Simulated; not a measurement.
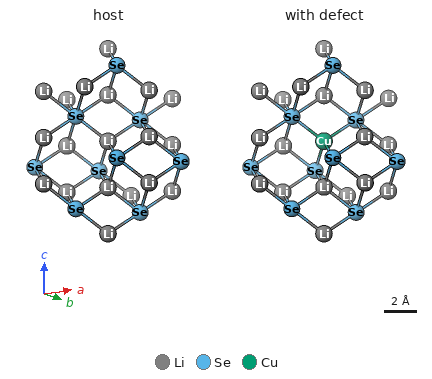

Left: perfect Li$_{2}$Se. Right: the same region with one point defect, after relaxing the atoms in a supercell of 96 sites. The picture is a ball-and-stick view of the atoms within 6.0 Å of one point, in a slice 5.0 Å thick across the line of sight, seen from a free direction.

These are results of DFT, HSE06, PAW, plane waves, not measurements. Set-up: plane-wave cutoff 420 eV; k-point mesh 1 × 1 × 1; mesh shifted by (0.25, 0.25, 0.25); no spin polarisation. Fermi-Dirac smearing of 0.01 eV. The axes drawn are those of the host's conventional cell.

**Which defect is it?**

A lithium atom is replaced by copper.

The charge state of the cell is 0.

**How does the lattice respond?**

In the host the Li atom has 4 Se at 2.58 Å, 6 Li at 2.97 Å; the Cu atom ends with 4 Se at 2.55 Å, 6 Li at 2.94 Å. Of the host's atoms, a lithium atom moves furthest from its site, by 0.04 Å.

The HSE06 relaxation behind this (96 atoms in its input) took 48 s of wall time on one NVIDIA GB200 GPU, with 8 threads of Arm Neoverse V2. The machine was shared, so the time is rough. The program was a development build.
